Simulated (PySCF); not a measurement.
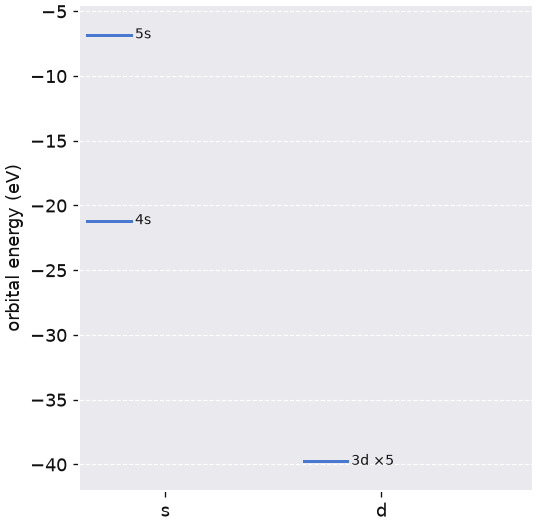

**Figure 1.** Orbital energies of the mean field, from the top down to −39.7 eV, by angular momentum, α spin at the left of each column and β at the right; ×n counts the orbitals under one label. Empty levels that the record names by l alone aren't drawn. The highest filled orbital is 5s α at −6.81 eV, the lowest empty one s β at −10.3 eV.

Run report: Fe⁺, atomic calculation

System: Fe⁺, configuration 1s2 2s2 2p6 3s2 3p6 3d5 4s1 5s1, multiplicity 8.
Method: unrestricted HF, def2-QZVPPD, non-relativistic, point nucleus (PySCF).

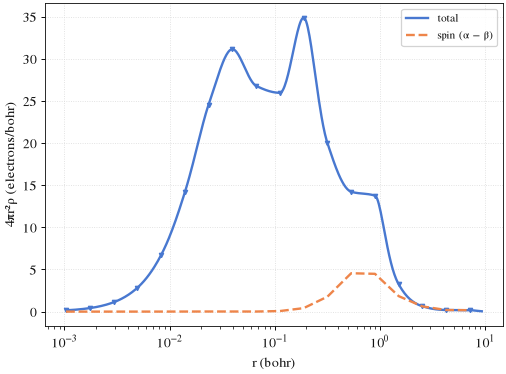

**Figure 2.** Spherically averaged radial density 4πr²ρ of the mean field and its spin part; markers are the stored points, which are sparse, and the line is a monotone interpolation between them. The largest stored value is 34.9 electrons/bohr at r = 0.19 bohr. Root-mean-square radii of the shells: 2s 0.292, 3s 0.871, 3p 0.925, 3d 1.09, 4s 2.62, 5s 6.26 bohr.

These pictures come from the run below.

### Input file
```python
from pyscf import gto, scf, dft, mp, cc
import basis_set_exchange as bse
mol = gto.M(atom="Fe 0 0 0", charge=1, spin=7, symmetry="D2h",
            basis=gto.basis.parse(bse.get_basis("def2-QZVPPD", elements=["Fe"], fmt="nwchem")))
mf = scf.UHF(mol)
mf.irrep_nelec = {'Ag': (7, 3), 'B1g': (1, 0), 'B2g': (1, 0), 'B3g': (1, 0), 'B1u': (2, 2), 'B2u': (2, 2), 'B3u': (2, 2)}
mf.kernel()
```

The script is an equivalent of what the driver set up; the driver started from orbitals of its own, so the log can be shorter than this script's would be, and it computed the properties (radii, ⟨L²⟩, response) afterwards. It held the occupations shell by shell, which the script's counts by irreducible representation don't always enforce.

### Output (extracts)
```
damping factor = 0
level_shift factor = 0
DIIS = <class 'pyscf.scf.diis.CDIIS'>
diis_start_cycle = 1
diis_space = 10
diis_damp = 0
SCF conv_tol = 1e-09
SCF conv_tol_grad = None
number electrons alpha = 16  beta = 9
cycle= 1 E= -1261.81513311234  delta_E= -2.03e-09  |g|= 1.02e-05  |ddm|= 0.00147
cycle= 2 E= -1261.81513311262  delta_E= -2.86e-10  |g|= 3.93e-06  |ddm|= 0.000546
converged SCF energy = -1261.81513311262  <S^2> = 15.750727  2S+1 = 8.0001817
```

### Results in brief

| quantity | value |
| --- | --- |
| outcome | converged |
| total energy | −1261.8151 hartree |
| kinetic energy | 1261.7651 hartree |
| −E/T (1 by the virial theorem at the basis-set limit) | 1.0000 |
| ⟨S²⟩ | 15.751 |
| SCF iterations | 2 |
| hardware | 1 CPU thread, shared host |
| CPU time | 1.6 s (integrals apart) |

### Notes

The driver held the occupations shell by shell, and empty p levels lie below the filled 5s. This is not the ground configuration of the species.
